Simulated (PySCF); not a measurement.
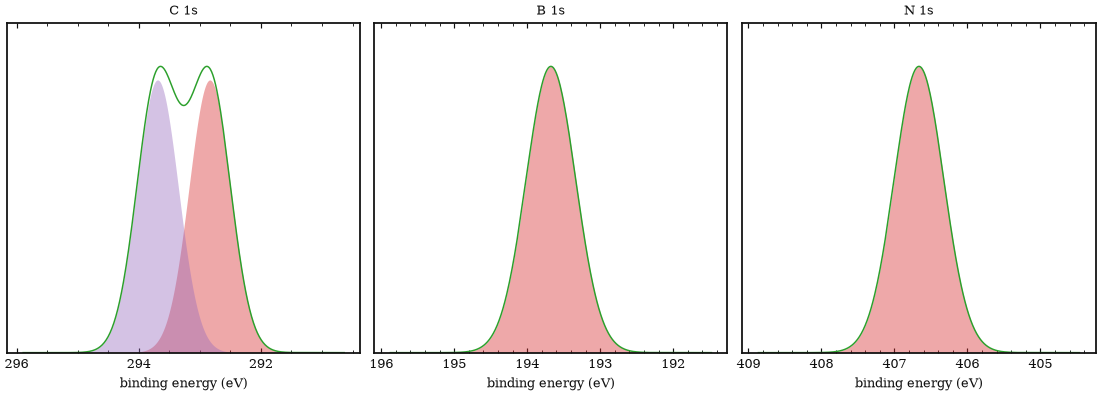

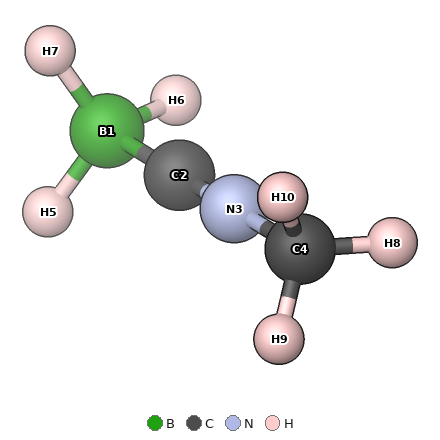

Simulated XPS of C₂H₆BN, SMILES [BH3-]C#[N+]C. Vertical core-electron binding energies by ΔSCF (TPSS, pcX-2 on the ionised atom, pcseg-1 elsewhere, spin-free X2C; PySCF, at a PBE0-D3(BJ)/def2-SVP geometry (no frequency check)), gas phase, against the vacuum level. One atom of each kind was ionised; within a panel, areas follow the number of like atoms, each panel is scaled alone, Gaussians of 0.8 eV full width. Only the regions named are shown.

Q: Which atoms give which peak?

A:
| level | atoms | binding energy (eV) |
| --- | --- | --- |
| C 1s | C4 | 293.7 |
| C 1s | C2 | 292.8 |
| B 1s | B1 | 193.7 |
| N 1s | N3 | 406.7 |

Q: How large is the chemical shift across the C 1s region?

A: 0.9 eV, from C2 at 292.8 eV to C4 at 293.7 eV.

Cost: the PySCF run behind this (10 atoms in its input) needed 25 s of wall time on one thread of Arm Neoverse N1, with a peak memory of 0.44 GiB. The host was shared with other jobs.
